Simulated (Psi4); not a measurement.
**Run report: CF3 (charge −1), polarizability calculation (part 1 of 2)**

CF3, charge −1, SMILES F[C-](F)F, computed with CCSD/cc-pVDZ, RHF (Psi4 1.11).

The geometry comes from this level: PBE0-D4/def2-TZVPD.

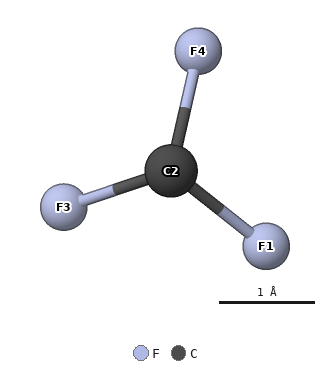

Fig. 1: The input geometry (ball-and-stick view, seen on its broad side; atoms are numbered from 1 in the order of the input).

**Input (cf3.in)**
```
memory 1600 mb

molecule {
  -1 1
  F     -1.222100     0.038800     0.331900
  C     -0.066700    -0.100500    -0.481500
  F      0.670200    -1.034400     0.293700
  F      0.618700     1.096100    -0.144200
  units angstrom
  symmetry c1
}

set puream true
set scf_type pk
set num_frozen_docc 0
set omega [589, nm]

e_tot, wfn = properties("ccsd/cc-pVDZ", properties=['polarizability'], return_wfn=True)
```

Machine: 1 thread of AMD EPYC (Zen 3), 64 GiB of memory available, shared host.

Command:
```bash
psi4 -i cf3.in -o cf3.out -n 1
```

**The program's output**
```
Psi4 1.11 release

   => Loading Basis Set <=

    Name: CC-PVDZ
    Role: ORBITAL
    Keyword: BASIS

         ---------------------------------------------------------
                                   SCF
                              RHF Reference
                        1 Threads,   1525 MiB Core
         ---------------------------------------------------------

  ==> Geometry <==

    Molecular point group: c1
    Full point group: C1

    Geometry (in Angstrom), charge = -1, multiplicity = 1:

       Center              X                  Y                   Z               Mass
    ------------   -----------------  -----------------  -----------------  -----------------
         F           -1.228893128606     0.028605965906     0.283087462035    18.998403162730
         C           -0.073493128606    -0.110694034094    -0.530312537965    12.000000000000
         F            0.663406871394    -1.044594034094     0.244887462035    18.998403162730
         F            0.611906871394     1.085905965906    -0.193012537965    18.998403162730

  Running in c1 symmetry.

  Rotational constants: A =      0.34193  B =      0.34186  C =      0.18745 [cm^-1]
  Rotational constants: A =  10250.81930  B =  10248.70362  C =   5619.73764 [MHz]
  Nuclear repulsion =  119.483227598376715

  Charge       = -1
  Multiplicity = 1
  Electrons    = 34
  Nalpha       = 17
  Nbeta        = 17

  ==> Algorithm <==

  SCF Algorithm Type is PK.
  DIIS enabled.
  MOM disabled.
  Fractional occupation disabled.
  Guess Type is SAD.
  Energy threshold   = 1.00e-10
  Density threshold  = 1.00e-10
  Integral threshold = 1.00e-12

  ==> Primary Basis <==

  Basis Set: CC-PVDZ
    Blend: CC-PVDZ
    Number of shells: 24
    Number of basis functions: 56
    Number of Cartesian functions: 60
    Spherical Harmonics?: true
    Max angular momentum: 2

  ==> Integral Setup <==

  Using in-core PK algorithm.
   Calculation information:
      Number of atoms:                   4
      Number of AO shells:              24
      Number of primitives:             88
      Number of atomic orbitals:        60
      Number of basis functions:        56

      Integral cutoff                 1.00e-12
      Number of threads:                 1

  Performing in-core PK
  Using 2548812 doubles for integral storage.
  We computed 44810 shell quartets total.
  Whereas there are 45150 unique shell quartets.

  ==> DiskJK: Disk-Based J/K Matrices <==

    J tasked:                  Yes
    K tasked:                  Yes
    wK tasked:                  No
    Memory [MiB]:             1144
    Schwarz Cutoff:          1E-12

  Minimum eigenvalue in the overlap matrix is 2.1753271662E-02.
  Reciprocal condition number of the overlap matrix is 6.7519585450E-03.
    Using symmetric orthogonalization.

  ==> Pre-Iterations <==

  SCF Guess: Superposition of Atomic Densities via on-the-fly atomic UHF (no occupation information).

   -------------------------
    Irrep   Nso     Nmo
   -------------------------
     A         56      56
   -------------------------
    Total      56      56
   -------------------------

  ==> Iterations <==

                        Total Energy        Delta E     RMS |[F,P]|

   @RHF iter SAD:  -335.01596560930375   -3.35016e+02   0.00000e+00
   @RHF iter   1:  -336.07937401595109   -1.06341e+00   7.74544e-03 DIIS/ADIIS
   @RHF iter   2:  -336.12398488925186   -4.46109e-02   4.46188e-03 DIIS/ADIIS
   @RHF iter   3:  -336.14301257468713   -1.90277e-02   4.55401e-04 DIIS/ADIIS
   @RHF iter   4:  -336.14345400095158   -4.41426e-04   9.12864e-05 DIIS
   @RHF iter   5:  -336.14348112114828   -2.71202e-05   2.15925e-05 DIIS
   @RHF iter   6:  -336.14348318859709   -2.06745e-06   4.41040e-06 DIIS
   @RHF iter   7:  -336.14348327102363   -8.24265e-08   1.02007e-06 DIIS
   @RHF iter   8:  -336.14348327455582   -3.53219e-09   2.69814e-07 DIIS
   @RHF iter   9:  -336.14348327485681   -3.00986e-10   7.70958e-08 DIIS
   @RHF iter  10:  -336.14348327488085   -2.40448e-11   3.10162e-08 DIIS
   @RHF iter  11:  -336.14348327488216   -1.30740e-12   5.38562e-09 DIIS
   @RHF iter  12:  -336.14348327488216    0.00000e+00   7.70781e-10 DIIS
   @RHF iter  13:  -336.14348327488261   -4.54747e-13   1.40061e-10 DIIS
   @RHF iter  14:  -336.14348327488233    2.84217e-13   4.27463e-11 DIIS
  Energy and wave function converged.

  ==> Post-Iterations <==

    Orbital Energies [Eh]
    ---------------------

    Doubly Occupied:

       1A    -26.028873     2A    -26.028803     3A    -26.028781
       4A    -11.135948     5A     -1.392165     6A     -1.308828
       7A     -1.308755     8A     -0.641569     9A     -0.482575
      10A     -0.482572    11A     -0.463860    12A     -0.399222
      13A     -0.399193    14A     -0.346994    15A     -0.346962
      16A     -0.340824    17A     -0.113640

    Virtual:

      18A      0.581154    19A      0.581193    20A      0.700499
      21A      0.934524    22A      0.962617    23A      0.962667
      24A      1.028728    25A      1.589527    26A      1.589551
      27A      1.595320    28A      1.633489    29A      1.633575
      30A      1.821971    31A      1.833232    32A      1.833237
      33A      1.890819    34A      1.909935    35A      1.937931
      36A      1.937961    37A      2.330651    38A      2.330849
      39A      2.704248    40A      2.704274    41A      3.210781
      42A      4.216132    43A      4.237439    44A      4.237500
      45A      4.239995    46A      4.246017    47A      4.254116
      48A      4.254168    49A      4.272187    50A      4.272196
      51A      4.543350    52A      4.577967    53A      4.578040
      54A      4.589715    55A      4.746426    56A      4.746471

    Final Occupation by Irrep:
              A
    DOCC [    17 ]
    NA   [    17 ]
    NB   [    17 ]

  @RHF Final Energy:  -336.14348327488233

   => Energetics <=

    Nuclear Repulsion Energy =            119.4832275983767147
    One-Electron Energy =                -716.7542944596480083
    Two-Electron Energy =                 261.1275835863889370
    Total Energy =                       -336.1434832748823283

Computation Completed

Properties will be evaluated at   0.000000,   0.000000,   0.000000 [a0]

Properties computed using the SCF density matrix

 Multipole Moments:

 ------------------------------------------------------------------------------------
     Multipole            Electronic (a.u.)      Nuclear  (a.u.)        Total (a.u.)
 ------------------------------------------------------------------------------------

 L = 1.  Multiply by 2.5417464519 to convert [e a0] to [Debye]
 Dipole X            :          0.0987989           -0.0437911            0.0550078
 Dipole Y            :          0.1490648           -0.0659573            0.0831075
 Dipole Z            :          0.7114683           -0.3159882            0.3954801
 Magnitude           :                                                    0.4078446

 ------------------------------------------------------------------------------------

	total time  =          2 seconds =       0.03 minutes
 MINTS: Wrapper to libmints.

   Calculation information:
      Number of threads:                 1
      Number of atoms:                   4
      Number of AO shells:              24
      Number of SO shells:              24
      Number of primitives:             88
      Number of atomic orbitals:        60
      Number of basis functions:        56

      Number of irreps:                  1
      Integral cutoff                 1.00e-12
      Number of functions per irrep: [  56 ]

 OEINTS: Overlap, kinetic, potential, dipole, and quadrupole integrals
         stored in file 35.

      Computing two-electron integrals...done
      Computed 1245792 non-zero two-electron integrals.
        Stored in file 33.

	Wfn Parameters:
	--------------------
	Wavefunction         = CCSD
	Number of irreps     = 1
	Number of MOs        = 56
	Number of active MOs = 56
	AO-Basis             = NONE
	Semicanonical        = false
	Reference            = RHF
	Print Level          = 1

	IRREP	# MOs	# FZDC	# DOCC	# SOCC	# VIRT	# FZVR
	-----	-----	------	------	------	------	------
	 A	   56	    0	    17	    0	    39	    0
	Transforming integrals...
	IWL integrals will be deleted.
	(OO|OO)...
	Presorting SO-basis two-electron integrals.
	Sorting File: SO Ints (nn|nn) nbuckets = 1
	Constructing frozen core operators
	Starting first half-transformation.
	Sorting half-transformed integrals.
	First half integral transformation complete.
	Starting second half-transformation.
	Two-electron integral transformation complete.
	(OO|OV)...
	Starting second half-transformation.
	Two-electron integral transformation complete.
	(OO|VV)...
	Starting second half-transformation.
	Two-electron integral transformation complete.
	(OV|OO)...
	Starting first half-transformation.
	Sorting half-transformed integrals.
	First half integral transformation complete.
	Starting second half-transformation.
	Two-electron integral transformation complete.
	(OV|OV)...
	Starting second half-transformation.
	Two-electron integral transformation complete.
	(OV|VV)...
	Starting second half-transformation.
	Two-electron integral transformation complete.
	(VV|OO)...
	Starting first half-transformation.
	Sorting half-transformed integrals.
	First half integral transformation complete.
	Starting second half-transformation.
	Two-electron integral transformation complete.
	(VV|OV)...
	Starting second half-transformation.
	Two-electron integral transformation complete.
	(VV|VV)...
	Starting second half-transformation.
	Two-electron integral transformation complete.
	Frozen core energy     =      0.00000000000000

	Size of irrep 0 of <ab|cd> integrals:      2.313 (MW) /     18.508 (MB)
	Total:                                     2.313 (MW) /     18.508 (MB)

	Size of irrep 0 of <ia|bc> integrals:      1.008 (MW) /      8.067 (MB)
	Total:                                     1.008 (MW) /      8.067 (MB)

	Size of irrep 0 of tijab amplitudes:       0.440 (MW) /      3.517 (MB)
	Total:                                     0.440 (MW) /      3.517 (MB)

	Nuclear Rep. energy          =    119.48322759837671
	SCF energy                   =   -336.14348327488233
	One-electron energy          =   -716.75429444935264
	Two-electron energy          =    261.12758357609351
	Reference energy             =   -336.14348327488244

	total time  =          1 seconds =       0.02 minutes
            **************************
            *                        *
            *        CCENERGY        *
            *                        *
            **************************

    Nuclear Rep. energy (wfn)     =  119.483227598376715
    SCF energy          (wfn)     = -336.143483274882328
    Reference energy    (file100) = -336.143483274882442

    Input parameters:
    -----------------
    Wave function   =     CCSD
    Reference wfn   =     RHF
    Brueckner       =     No
    Memory (Mbytes) =     1600.0
    Maxiter         =     50
    R_Convergence   =     1.0e-07
    E_Convergence   =     1.0e-08
    Restart         =     Yes
    DIIS            =     Yes
    AO Basis        =     NONE
    ABCD            =     NEW
    Cache Level     =     2
    Cache Type      =     LOW
    Print Level     =     1
    Num. of threads =     1
    # Amps to Print =     10
    Print MP2 Amps? =     No
    Analyze T2 Amps =     No
    Print Pair Ener =     No
    Local CC        =     No
    SCS-MP2         =     False
    SCSN-MP2        =     False
    SCS-CCSD        =     False
```

Time and hardware: the Psi4 run behind this (4 atoms in its input) needed 69 s on one thread of AMD EPYC 7R43 (Zen 3). The machine was shared with other jobs, which can slow a run.
